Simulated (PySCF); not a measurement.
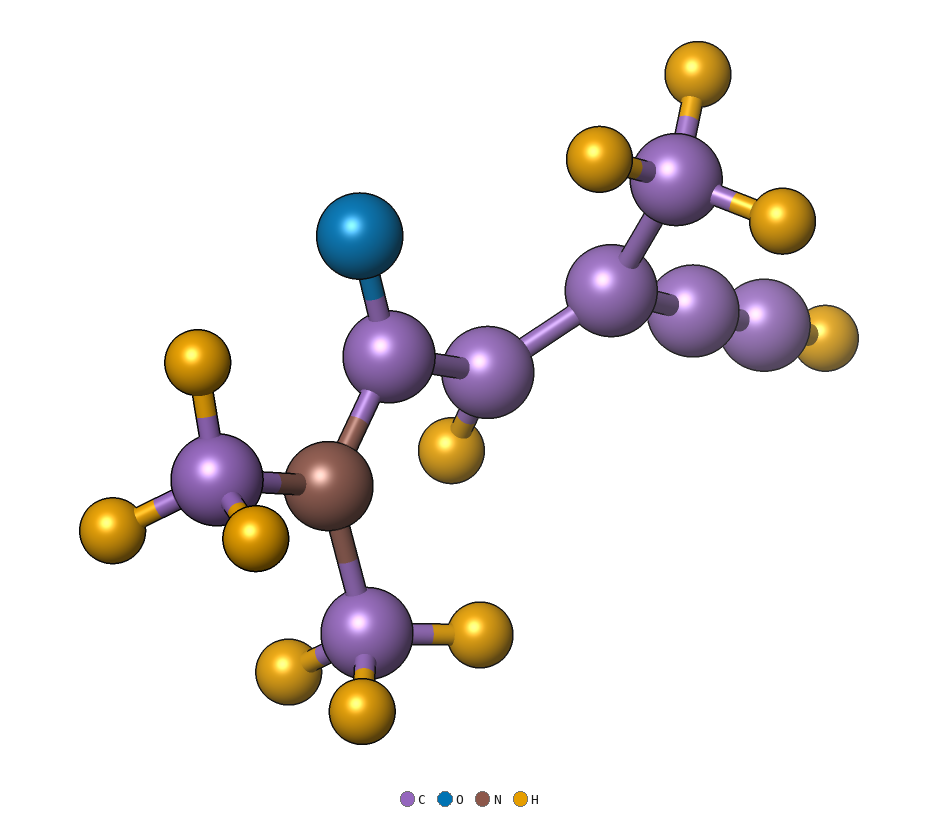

The picture shows a molecular structure as a ball-and-stick model.

The geometry was computed by an optimisation with GFN2-xTB. No frequency run is at hand to confirm it as a minimum.

> Which formula does it have?

C₈H₁₁NO, 21 atoms: 8 carbon, 11 hydrogen, 1 nitrogen and 1 oxygen.

> Name functional groups in it.

Among them: amide, alkene, alkyne.

> What is the point group of this geometry?

C1.

More results for the same structure follow; atom numbers are the same in all pictures, views and colours differ.

## Geometry

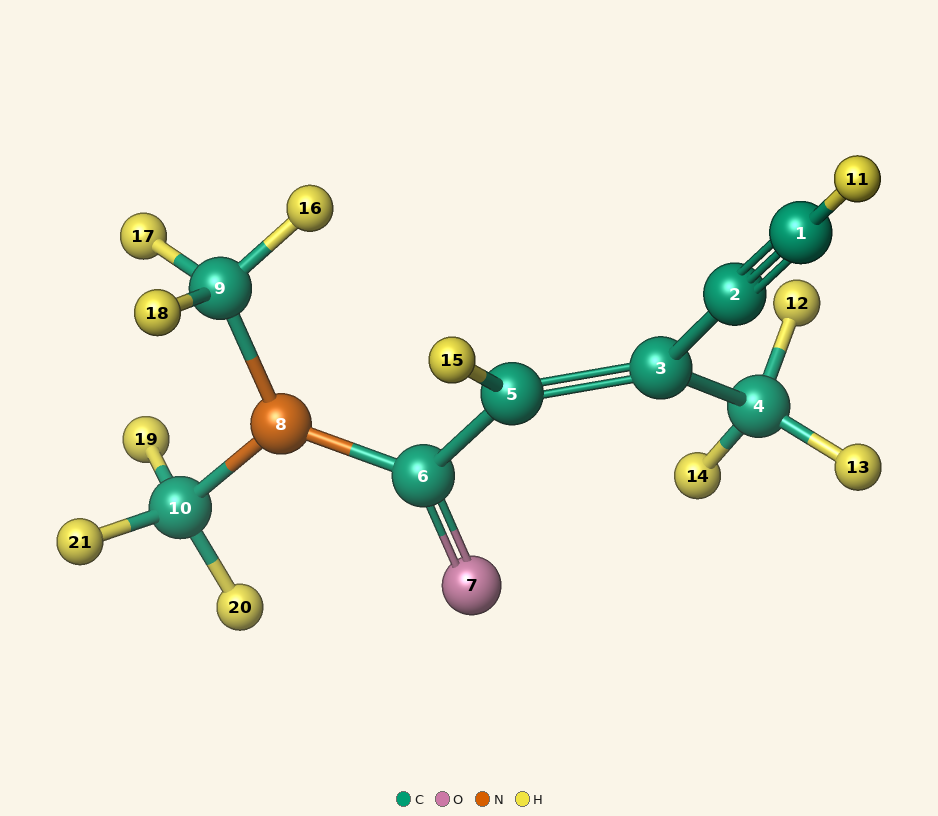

The atoms are numbered. No frequency run is at hand to confirm it as a minimum.

Estimate the angles C1–C2–C3, C2–C1–H11, C3–C4–H12, C3–C4–H13, C3–C4–H14, C4–C3–C5, C6–N8–C9, C6–N8–C10, O7–C6–N8, N8–C9–H16, N8–C10–H21, C9–N8–C10.

| angle | degrees |
| --- | --- |
| C1–C2–C3 | 178.5 |
| C2–C1–H11 | 179.4 |
| C3–C4–H12 | 109.8 |
| C3–C4–H13 | 109.8 |
| C3–C4–H14 | 110.5 |
| C4–C3–C5 | 125.2 |
| C6–N8–C9 | 124.6 |
| C6–N8–C10 | 119.4 |
| O7–C6–N8 | 121.4 |
| N8–C9–H16 | 110.8 |
| N8–C10–H21 | 110.2 |
| C9–N8–C10 | 116.0 |

## Quadrupole coupling

No frequency run is at hand to confirm it as a minimum. Electric field gradients from the ground-state density, PBE0/pcSseg-1 (PySCF 2.14.0), non-relativistic apart from any core potentials.

Give the largest field-gradient component, the quadrupole coupling constant and the asymmetry for 17O at O7 (Q = −25.6 mb), 14N at N8 (Q = 20.44 mb), 2H at H11 (Q = 2.86 mb), 2H at H12 (Q = 2.86 mb), 2H at H13 (Q = 2.86 mb), 2H at H14 (Q = 2.86 mb).

| atom | V_zz (a.u.) | e²qQ/h (MHz) | η |
| --- | --- | --- | --- |
| O7 | −1.584 | 9.53 | 0.15 |
| N8 | −1.033 | −4.96 | 0.09 |
| H11 | 0.395 | 0.266 | 0.00 |
| H12 | 0.309 | 0.208 | 0.03 |
| H13 | 0.311 | 0.209 | 0.04 |
| H14 | 0.304 | 0.204 | 0.04 |

## Electronic properties

No frequency run is at hand to confirm it as a minimum. Properties computed with PBE0/pcSseg-1, gas phase (PySCF 2.14.0).

Computed properties:

- dipole moment: 3.47 D
- HOMO energy (Kohn–Sham orbital): −6.94 eV
- LUMO energy (Kohn–Sham orbital): −1.40 eV
- HOMO–LUMO gap: 5.53 eV

## NMR shielding

The questions are on isotropic NMR shieldings of the C atoms. No frequency run is at hand to confirm it as a minimum. Level of theory: GIAO PBE0/pcSseg-1 NMR shielding, non-relativistic, gas phase (PySCF 2.14.0).

List the isotropic NMR shieldings of the C atoms.

| atom | σ (ppm) |
| --- | --- |
| C1 | 96.1 |
| C2 | 96.7 |
| C3 | 45.9 |
| C4 | 165.9 |
| C5 | 49.4 |
| C6 | 17.8 |
| C9 | 149.1 |
| C10 | 152.5 |

The PBE0/pcSseg-1 NMR shielding run behind this (21 atoms in its input) needed 70 s (wall time) on one thread (processor not recorded).
